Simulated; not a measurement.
**Geometry relaxation of Si2NH8Cl**

Si2NH8Cl, computed with RKS PBE0-D4/def2-SVP.

The input holds or restrains some coordinates. It belongs to a series of runs on one base structure; here: pulled along the bonds that form and break, towards end B. Figures and captions count atoms from 1; the log counts them from 0 in places.

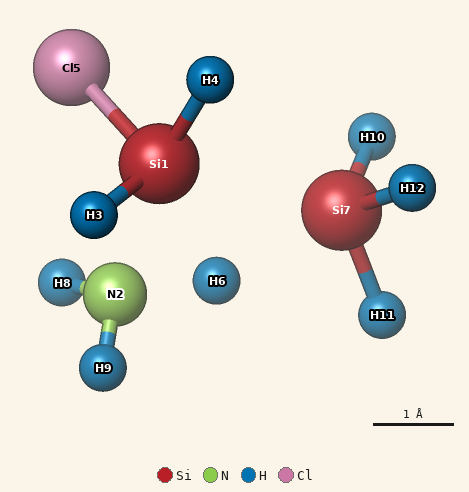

*The input geometry (ball-and-stick view, seen at a tilt; atoms are numbered from 1 in the order of the input).*

## Summary

```json
{"quantity": "outcome", "value": "converged under the restraints of the input"}
{"quantity": "total energy", "value": "−29876.5199 eV"}
{"quantity": "mean-field energy", "value": "−29876.2740 eV"}
{"quantity": "largest force (length of the vector) at the end, held atoms and coordinates included", "value": "1.278 eV/Å"}
{"quantity": "hardware", "value": "2 threads of AMD EPYC (Zen 3), 24 GiB of memory available, shared host"}
{"quantity": "wall time", "value": "24 s (CPU time 46 s)"}
{"quantity": "peak memory", "value": "0.26 GiB"}
```

## Input file
```yaml
crystal:
  periodic: [false, false, false]
  atoms:
    - { symbol: Si, position_ang: [-1.1625, 0.1571, 0.3933] }
    - { symbol: "N", position_ang: [0.3308, -1.2489, 0.9666] }
    - { symbol: H, position_ang: [-1.4797, 0.2351, 1.8213] }
    - { symbol: H, position_ang: [-1.9981, 1.2887, -0.0947] }
    - { symbol: Cl, position_ang: [-2.145, -1.3699, -0.537] }
    - { symbol: H, position_ang: [0.9669, -0.5769, 0.0045] }
    - { symbol: Si, position_ang: [0.8441, 0.9848, -1.0288] }
    - { symbol: H, position_ang: [0.188, -2.2315, 0.7636] }
    - { symbol: H, position_ang: [0.808, -1.1619, 1.8571] }
    - { symbol: H, position_ang: [0.7458, 0.5895, -2.4352] }
    - { symbol: H, position_ang: [2.2942, 0.906, -0.732] }
    - { symbol: H, position_ang: [0.6075, 2.4278, -0.9787] }
basis:
  gaussian: { orbitals: def2-SVP }
hamiltonian:
  xc: pbe0
  dispersion: d4
relax:
  f_tol: 0.15
  max_steps: 25
  restrain:
    - { distance: [0, 6], at: 2.22, k: 30.0 }
    - { distance: [5, 1], at: 1.02, k: 30.0 }
    - { distance: [0, 1], at: 3.12, k: 30.0 }
    - { distance: [5, 6], at: 2.72, k: 30.0 }
output:
  orbitals: {}
```

Command:
```bash
dft run input.yaml --threads 2 --pin off --max-ram 3072MiB --backend cpu --events-out ev --progress --plain --runs-dir out
```

## Output
```
The last accepted step is kept in [file] (removed where the run ends without a failure and the disk answers)
Engine: dft, x86_64-unknown-linux-gnu
Functional definition: PBE0
  parameter a = 0.25
  parameter kappa = 0.804
  parameter beta = 0.06672455060314922
  exchange = (1 - a)*pbe_x(kappa = kappa, mu = beta*pi^2/3) + a*exact_x
  correlation = pbe_c(beta = beta)
1119 factors; integrals over basis functions are off by at most 6.1e-4 eV
mean field evaluation 1: about -29870.3181 eV, gradient 4.3e1 eV
mean field evaluation 2: about -29863.3925 eV, gradient 6.7e1 eV
mean field evaluation 4: about -29874.1516 eV, gradient 1.4e0 eV
mean field evaluation 8: about -29874.1668 eV, gradient 3.1e-2 eV
mean field evaluation 16: about -29874.1668 eV, gradient 1.9e-5 eV
mean field -29874.16677231 eV, -1097.8553794447 hartree, gradient 1.9e-5 eV, S^2 0.000000; 0 other end points of the search recorded, 0 dependent functions left out
the calculation of the forces begins
reference -29874.16680138 eV, -1097.8553805131 hartree; 30, 30 occupied and 78, 78 virtual orbitals, 1119 factors
relax step   1: F+E_penalty+E_count = -29874.41707124 eV  Δ(F+E_penalty+E_count) = +0.000e0 eV  max|allowed force component| = 3.387e0 eV/Å  E_restraint = 28.97710777 eV  max|allowed force component, restraints' pulls added| = 2.842e1 eV/Å  Δτ_max = 0.0000 Å  (26 SCF iters, accepted)
  distance Si 0 - Si 6 = 2.5950 Å
  distance H 5 - N 1 = 1.3349 Å
  distance Si 0 - N 1 = 2.1297 Å
  distance H 5 - Si 6 = 1.8766 Å
these checks for a lower state are left out or cut short: starts, cluster_reference, orbital_swaps, neighbouring_geometries, increment
1119 factors; integrals over basis functions are off by at most 5.3e-4 eV
mean field -29874.94298666 eV, -1097.8839047960 hartree, gradient 5.6e-5 eV, S^2 0.000000; 0 other end points of the search recorded, 0 dependent functions left out
[... from here on the field's lines of each further geometry are left out, up to the last ...]
relax step   2: F+E_penalty+E_count = -29875.19128612 eV  Δ(F+E_penalty+E_count) = -7.742e-1 eV  max|allowed force component| = 3.503e0 eV/Å  E_restraint = 14.22051101 eV  max|allowed force component, restraints' pulls added| = 1.870e1 eV/Å  Δτ_max = 0.1948 Å  (29 SCF iters, accepted)
relax step   3: F+E_penalty+E_count = -29875.21265816 eV  Δ(F+E_penalty+E_count) = -2.137e-2 eV  max|allowed force component| = 4.333e0 eV/Å  E_restraint = 5.04143584 eV  max|allowed force component, restraints' pulls added| = 8.705e0 eV/Å  Δτ_max = 0.1947 Å  (28 SCF iters, accepted)
relax step   4: F+E_penalty+E_count = -29875.50575333 eV  Δ(F+E_penalty+E_count) = -2.931e-1 eV  max|allowed force component| = 3.505e0 eV/Å  E_restraint = 1.06057818 eV  max|allowed force component, restraints' pulls added| = 4.831e0 eV/Å  Δτ_max = 0.1929 Å  (27 SCF iters, accepted)
relax step   5: F+E_penalty+E_count = -29876.14605480 eV  Δ(F+E_penalty+E_count) = -6.403e-1 eV  max|allowed force component| = 2.041e0 eV/Å  E_restraint = 0.08117229 eV  max|allowed force component, restraints' pulls added| = 1.410e0 eV/Å  Δτ_max = 0.1944 Å  (27 SCF iters, accepted)
relax step   6: F+E_penalty+E_count = -29876.43658801 eV  Δ(F+E_penalty+E_count) = -2.905e-1 eV  max|allowed force component| = 1.121e0 eV/Å  E_restraint = 0.04462140 eV  max|allowed force component, restraints' pulls added| = 1.602e0 eV/Å  Δτ_max = 0.1951 Å  (27 SCF iters, accepted)
relax step   7: F+E_penalty+E_count = -29876.47561667 eV  Δ(F+E_penalty+E_count) = -3.903e-2 eV  max|allowed force component| = 1.143e0 eV/Å  E_restraint = 0.02844397 eV  max|allowed force component, restraints' pulls added| = 1.302e0 eV/Å  Δτ_max = 0.1942 Å  (27 SCF iters, accepted)
relax step   8: F+E_penalty+E_count = -29876.50837313 eV  Δ(F+E_penalty+E_count) = -3.276e-2 eV  max|allowed force component| = 1.167e0 eV/Å  E_restraint = 0.02022549 eV  max|allowed force component, restraints' pulls added| = 2.341e-1 eV/Å  Δτ_max = 0.2000 Å  (27 SCF iters, accepted)
the calculation of the forces begins
reference -29876.27400757 eV, -1097.9328189124 hartree; 30, 30 occupied and 78, 78 virtual orbitals, 1119 factors
relax step   9: F+E_penalty+E_count = -29876.51983950 eV  Δ(F+E_penalty+E_count) = -1.147e-2 eV  max|allowed force component| = 1.180e0 eV/Å  E_restraint = 0.02326104 eV  max|allowed force component, restraints' pulls added| = 7.347e-2 eV/Å  Δτ_max = 0.0922 Å  (24 SCF iters, accepted)
```

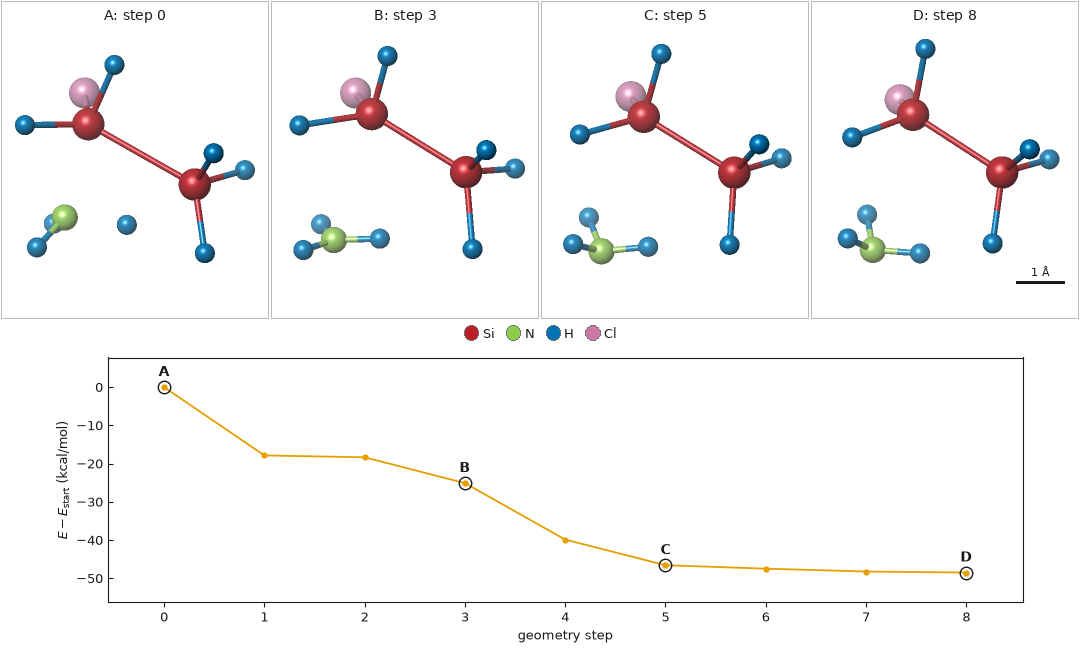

*Frames of the restrained relaxation (ball-and-stick view, seen at a tilt) above the curves, on which the letters mark them (the first geometry is step 0 here and step 1 in the log).*

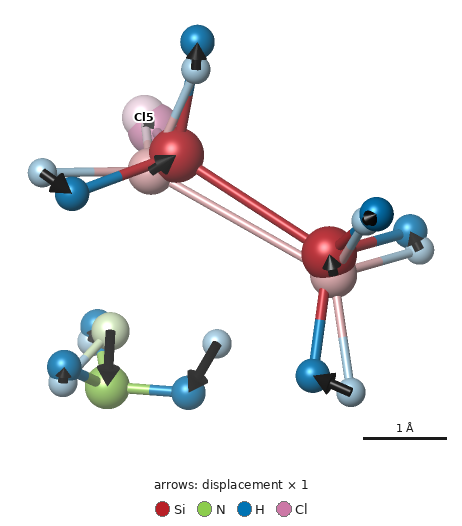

*Start (faint) and end (solid) with the displacements as black arrows, at true length (ball-and-stick view, seen at a tilt). The two geometries are laid on each other by the best rigid fit.*

The largest move after the best rigid fit is that of H6, 0.75 Å. By element the largest moves are H 0.75 Å, N 0.72 Å, Si 0.39 Å, Cl 0.18 Å. Among the contacts that change: Si1–Si7 2.595 → 2.257 Å, N2–H6 1.335 → 1.018 Å, Si1–Cl5 2.040 → 2.089 Å, Si7–H12 1.463 → 1.498 Å. New bonds form: N2–H6 (1.33 → 1.02 Å). Among the angles that change: H3–Si1–Si7 133.2° → 116.7°, H4–Si1–Si7 90.7° → 106.1°, Si1–Si7–H11 129.0° → 115.6°. Over 8 geometry steps the energy falls by 48.5 kcal/mol. Largest force component: 3.4 eV/Å at the start, 1.2 eV/Å at the end. (Atoms are counted from 1 in the order of the input.)

```
  distance Si 0 - Si 6 = 2.2572 Å
  distance H 5 - N 1 = 1.0177 Å
  distance Si 0 - N 1 = 3.1322 Å
  distance H 5 - Si 6 = 2.7235 Å
1119 factors; integrals over basis functions are off by at most 7.7e-4 eV
mean field -29876.27397992 eV, -1097.9328178960 hartree, gradient 8.2e-5 eV, S^2 0.000000; 1 other end points of the search recorded, 0 dependent functions left out
the calculation of the forces begins
reference -29876.27400757 eV, -1097.9328189124 hartree; 30, 30 occupied and 78, 78 virtual orbitals, 1119 factors
Total energy: -29876.51986715 eV, -1097.9418540854 hartree
Atom 0 at    -1.212504     0.449322     0.137576 Å, force    -1.179711    -0.097703     0.481707 eV/Å
Atom 1 at     0.888650    -1.685396     1.053558 Å, force     0.242916    -0.139065    -0.004444 eV/Å
Atom 2 at    -1.097718     0.395469     1.621035 Å, force     0.001406     0.000005     0.007554 eV/Å
Atom 3 at    -2.287311     1.445685    -0.172405 Å, force     0.027621    -0.006730     0.002422 eV/Å
Atom 4 at    -1.974821    -1.350732    -0.597775 Å, force     0.003428    -0.000341    -0.004879 eV/Å
Atom 5 at     1.340727    -1.141128     0.322104 Å, force    -0.027381    -0.177557     0.141687 eV/Å
Atom 6 at     0.616183     1.127946    -0.998342 Å, force     0.940428     0.458802    -0.629297 eV/Å
Atom 7 at     0.043075    -2.108897     0.680988 Å, force     0.051468     0.034902     0.030338 eV/Å
Atom 8 at     0.644540    -1.063027     1.817340 Å, force    -0.002095    -0.042708    -0.014623 eV/Å
Atom 9 at     0.498588     0.606931    -2.394517 Å, force     0.015560    -0.008119     0.002019 eV/Å
Atom 10 at     1.930329     0.698563    -0.425682 Å, force    -0.055026    -0.006228    -0.012885 eV/Å
Atom 11 at     0.610261     2.625163    -1.043879 Å, force    -0.018615    -0.015257     0.000402 eV/Å
Dipole moment:     0.021424     0.409504     0.014572 e Å
```

## Trajectory as extended XYZ (Å, eV, eV/Å), 9 frames, from step=1 to step=9
```
12
Properties=species:S:1:pos:R:3:forces:R:3 step=1 energy=-29874.41707
Si   -1.1625    0.1571    0.3933    1.0258   0.2060  -0.1619
N     0.3308   -1.2489    0.9666    1.6268   1.9244  -2.9623
H    -1.4797    0.2351    1.8213    0.0095   0.2591   0.6490
H    -1.9981    1.2887   -0.0947   -0.0335   0.4370  -0.2973
Cl   -2.1450   -1.3699   -0.5370   -0.5015  -0.8689  -0.5725
H     0.9669   -0.5769    0.0045   -1.6435  -2.6137   3.3871
Si    0.8441    0.9848   -1.0288   -0.8220   0.7853   0.0719
H     0.1880   -2.2315    0.7636   -0.0719  -0.4247  -0.1496
H     0.8080   -1.1619    1.8571    0.2927   0.1818   0.3047
H     0.7458    0.5895   -2.4352   -0.2090  -0.3017  -0.5859
H     2.2942    0.9060   -0.7320    0.4560  -0.3106   0.3054
H     0.6075    2.4278   -0.9787   -0.1293   0.7260   0.0114
12
Properties=species:S:1:pos:R:3:forces:R:3 step=2 energy=-29875.19129
Si   -1.2009    0.2798    0.3140    1.9493  -2.0203   0.9945
N     0.4583   -1.3220    0.9668    0.6885   3.0323  -3.5033
H    -1.4773    0.2393    1.8135    0.3857   0.3216  -0.4608
H    -2.0129    1.3130   -0.1063   -1.6965   2.1406  -0.9673
Cl   -2.1469   -1.3718   -0.5407   -0.0641  -0.1466  -0.2467
H     0.9622   -0.7314    0.1231   -0.9852  -2.8135   3.2448
Si    0.7765    1.0703   -1.0588    0.3591  -1.3260   0.7689
H     0.1910   -2.2553    0.7660   -0.0119  -1.1439  -0.3308
H     0.8219   -1.1681    1.8757    0.7907   0.1182   0.9402
H     0.7423    0.5883   -2.4422   -0.3480  -0.1876  -0.5668
H     2.2830    0.9051   -0.7320   -0.7583  -0.2519   0.2559
H     0.6028    2.4528   -0.9793   -0.3093   2.2769  -0.1287
12
Properties=species:S:1:pos:R:3:forces:R:3 step=3 energy=-29875.21266
Si   -1.2314    0.4003    0.2307    2.5455  -4.3333   2.2499
N     0.5920   -1.4120    0.9750   -0.5458   0.7811  -0.2802
H    -1.4666    0.2455    1.7926    0.5876   0.5177  -1.3052
H    -2.0571    1.3623   -0.1274   -3.0662   3.4939  -1.4086
Cl   -2.1423   -1.3641   -0.5406    0.2373   0.4937  -0.0893
H     0.9897   -0.8886    0.2345    0.9034  -0.1127  -0.3759
Si    0.6981    1.1271   -1.0687    1.6146  -2.4463   0.6342
H     0.1904   -2.2839    0.7626   -0.3646  -1.1878  -0.1349
H     0.8375   -1.1706    1.8992    0.4543   0.0307   0.9769
H     0.7351    0.5872   -2.4468   -0.4952   0.0015  -0.3158
H     2.2573    0.9015   -0.7280   -1.5424  -0.1055   0.2240
H     0.5973    2.4951   -0.9832   -0.3285   2.8670  -0.1748
12
Properties=species:S:1:pos:R:3:forces:R:3 step=4 energy=-29875.50575
Si   -1.2290    0.4691    0.1706    0.7378  -3.5055   2.1843
N     0.7274   -1.5413    1.0213   -0.0012  -0.3034   0.2767
H    -1.4428    0.2671    1.7406    0.6925   0.5665  -1.4200
H    -2.1316    1.4417   -0.1598   -2.0197   2.2142  -0.8733
Cl   -2.1309   -1.3406   -0.5448    0.3974   0.6730  -0.0677
H     1.0683   -1.0016    0.2766    0.7790   0.4762  -0.8264
Si    0.6347    1.1614   -1.0706    2.4162  -1.7524   0.1925
H     0.1660   -2.3298    0.7809   -0.3591  -0.2930   0.2459
H     0.8386   -1.1832    1.9460   -0.1110  -0.1140   0.3692
H     0.7141    0.5915   -2.4504   -0.5916   0.1441  -0.0956
H     2.1965    0.8990   -0.7182   -1.6659  -0.0352   0.2398
H     0.5887    2.5664   -0.9924   -0.2744   1.9295  -0.2255
12
Properties=species:S:1:pos:R:3:forces:R:3 step=5 energy=-29876.14606
Si   -1.2002    0.4671    0.1399   -0.9862  -1.5314   1.3211
N     0.8686   -1.6695    1.0588   -0.4480  -0.9194   0.8249
H    -1.3623    0.3219    1.6616    0.5833   0.2787  -0.7104
H    -2.1719    1.4892   -0.1875   -0.6348   0.7390  -0.3571
Cl   -2.0995   -1.3154   -0.5735    0.3739   0.3762  -0.0553
H     1.1602   -1.0946    0.2941    0.1767   0.2355  -0.2264
Si    0.6189    1.1777   -1.0467    2.0409  -0.5092  -0.4602
H     0.1037   -2.3235    0.8182    0.6066   0.8977   0.3504
H     0.7906   -1.1880    1.9661   -0.1495  -0.3710  -0.9194
H     0.6390    0.6170   -2.4438   -0.4595   0.1668   0.1105
H     2.0914    0.8815   -0.6631   -0.8954  -0.0602   0.2734
H     0.5616    2.6364   -1.0242   -0.2080   0.6974  -0.1514
12
Properties=species:S:1:pos:R:3:forces:R:3 step=6 energy=-29876.43659
Si   -1.1715    0.4284    0.1303   -1.0525  -0.2962   0.7268
N     0.9081   -1.7252    1.0702   -1.1215  -0.6500   1.0331
H    -1.1744    0.3690    1.6391    0.1404   0.0227  -0.3774
H    -2.1459    1.4878   -0.2352   -0.2640   0.1181  -0.0219
Cl   -2.0247   -1.3302   -0.6279    0.1969   0.1251   0.0662
H     1.1989   -1.1332    0.3113    0.1007   0.1641  -0.2701
Si    0.6371    1.1729   -1.0208    1.0720   0.0092  -0.6514
H     0.0333   -2.2405    0.8169    1.0581   0.7448   0.2076
H     0.7234   -1.1532    1.9173    0.1687  -0.4939  -0.9043
H     0.4957    0.6520   -2.4301    0.0215   0.0632   0.2298
H     2.0192    0.8184   -0.5108   -0.3563   0.0365  -0.0680
H     0.5009    2.6536   -1.0603    0.0360   0.1566   0.0296
12
Properties=species:S:1:pos:R:3:forces:R:3 step=7 energy=-29876.47562
Si   -1.1897    0.4319    0.1414   -1.0130  -0.1655   0.5950
N     0.8944   -1.7140    1.0649   -1.0472  -0.2319   0.0899
H    -1.1444    0.3739    1.6378    0.0493   0.0037  -0.1677
H    -2.2014    1.4671   -0.2118   -0.1397   0.0622  -0.0067
Cl   -1.9917   -1.3419   -0.6167    0.0266  -0.0063   0.0156
H     1.3118   -1.1649    0.3179    0.0686  -0.0978   0.0776
Si    0.6350    1.1288   -0.9974    0.9104   0.2540  -0.6058
H    -0.0183   -2.0880    0.7081    1.1426   0.4499   0.5044
H     0.7015   -1.0797    1.8556    0.0941  -0.4394  -0.5422
H     0.4940    0.6076   -2.3963    0.0222   0.0269   0.0706
H     1.9983    0.7661   -0.4783   -0.1910  -0.0006  -0.0014
H     0.5105    2.6130   -1.0252    0.0769   0.1448  -0.0294
12
Properties=species:S:1:pos:R:3:forces:R:3 step=8 energy=-29876.50837
Si   -1.2227    0.4491    0.1389   -1.1671  -0.0636   0.4334
N     0.8991   -1.6708    1.0415    0.3510  -0.0999  -0.1148
H    -1.1097    0.3896    1.6221   -0.0140   0.0112   0.0061
H    -2.2799    1.4582   -0.1859   -0.0311  -0.0234   0.0387
Cl   -1.9853   -1.3491   -0.6001   -0.0088  -0.0062   0.0014
H     1.3852   -1.1285    0.3263   -0.1229  -0.2650   0.2449
Si    0.6070    1.1209   -0.9942    0.9594   0.3622  -0.5379
H     0.0449   -2.0568    0.6498    0.0357   0.0117   0.0406
H     0.6743   -1.0562    1.8165   -0.0330  -0.0271   0.0044
H     0.4941    0.5979   -2.3887    0.0184  -0.0013  -0.0207
H     1.8873    0.6255   -0.3895   -0.0445   0.1727  -0.1115
H     0.6056    2.6205   -1.0368    0.0569  -0.0712   0.0156
12
Properties=species:S:1:pos:R:3:forces:R:3 step=9 energy=-29876.51984
Si   -1.2125    0.4493    0.1376   -1.1797  -0.0977   0.4817
N     0.8887   -1.6854    1.0536    0.2429  -0.1391  -0.0044
H    -1.0977    0.3955    1.6210    0.0014   0.0000   0.0076
H    -2.2873    1.4457   -0.1724    0.0276  -0.0067   0.0024
Cl   -1.9748   -1.3507   -0.5978    0.0034  -0.0003  -0.0049
H     1.3407   -1.1411    0.3221   -0.0274  -0.1776   0.1417
Si    0.6162    1.1279   -0.9983    0.9404   0.4588  -0.6293
H     0.0431   -2.1089    0.6810    0.0515   0.0349   0.0303
H     0.6445   -1.0630    1.8173   -0.0021  -0.0427  -0.0146
H     0.4986    0.6069   -2.3945    0.0156  -0.0081   0.0020
H     1.9303    0.6986   -0.4257   -0.0550  -0.0062  -0.0129
H     0.6103    2.6252   -1.0439   -0.0186  -0.0153   0.0004
```

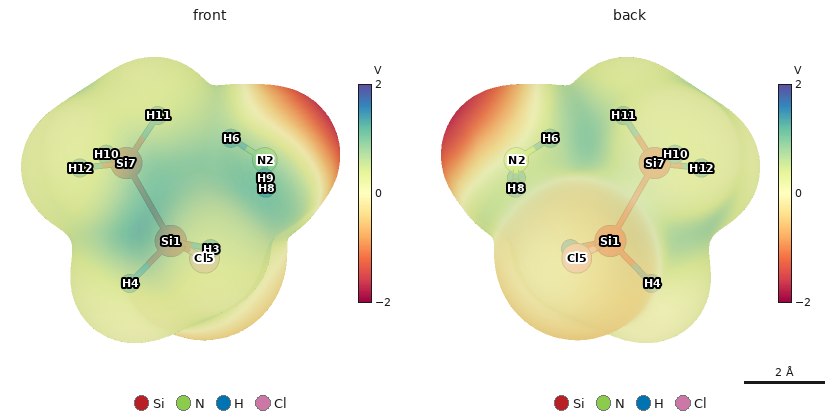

*The electrostatic potential painted on the density surface at 0.001 e/bohr³, seen face on and from behind; the colour scale runs from red (negative) to blue (positive).*

A positive charge is drawn to the negative regions and a negative charge to the positive ones.

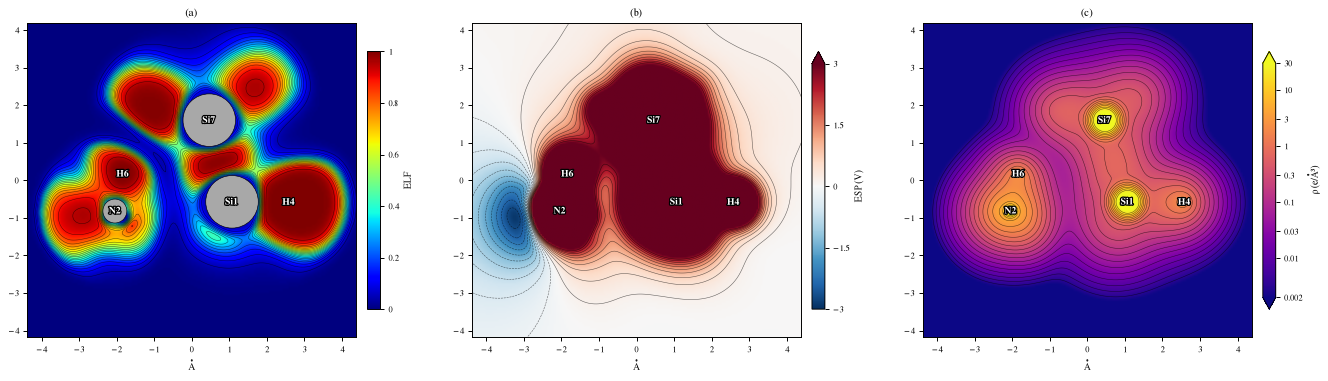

*(a) electron localisation function; (b) electrostatic potential; (c) total electron density on the plane of atoms H4, Si1 and Si7. Grey discs, where drawn, cover atomic cores.*

Atoms in the plane: Si, N and H. Si1···N2 (3.13 Å): ρ at the midpoint is about 0.08 e/Å³; the ELF is only about 0.10 between them.
